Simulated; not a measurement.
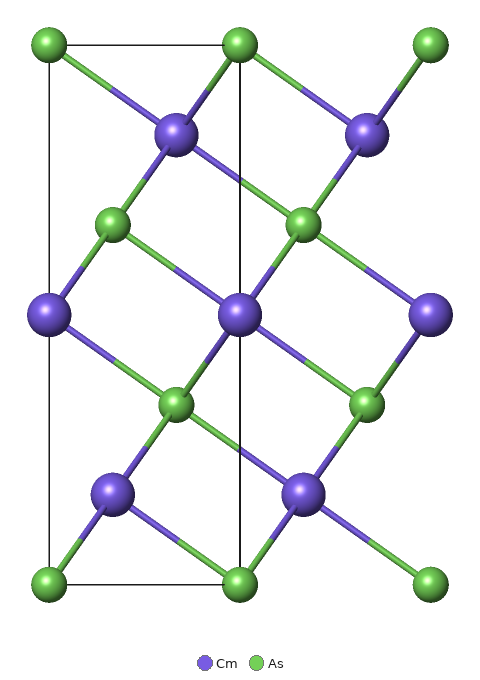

The picture looks along a close-packed row of the hexagonal mesh; [111] points upwards. Every atom sits on one of the three columns of the mesh; call them A, B, C in the order in which they first turn up. The box is the hexagonal cell of the face-centred cubic lattice. The sequence starts with the first layer at or above the cell's origin.

The compound is CmAs, taken as the input geometry of an electronic-structure calculation (not necessarily at equilibrium).

Q: Give the sequence of layers in one repeat, with element and column.

A: As(A) – Cm(B) – As(C) – Cm(A) – As(B) – Cm(C) (six layers in 10.49 Å).

Q: How are the As layers alone stacked?

A: As layers alone: ACB, the cubic close-packed type.

Q: Which positions between or in the As layers do the other atoms fill?

A: Cm: three octahedral sites (per hexagonal cell).

Cost: a run of the PBEsol single point behind this (2 atoms in its input) took 3.5 s (wall time) on 4 threads (processor not recorded). The program was a development build.
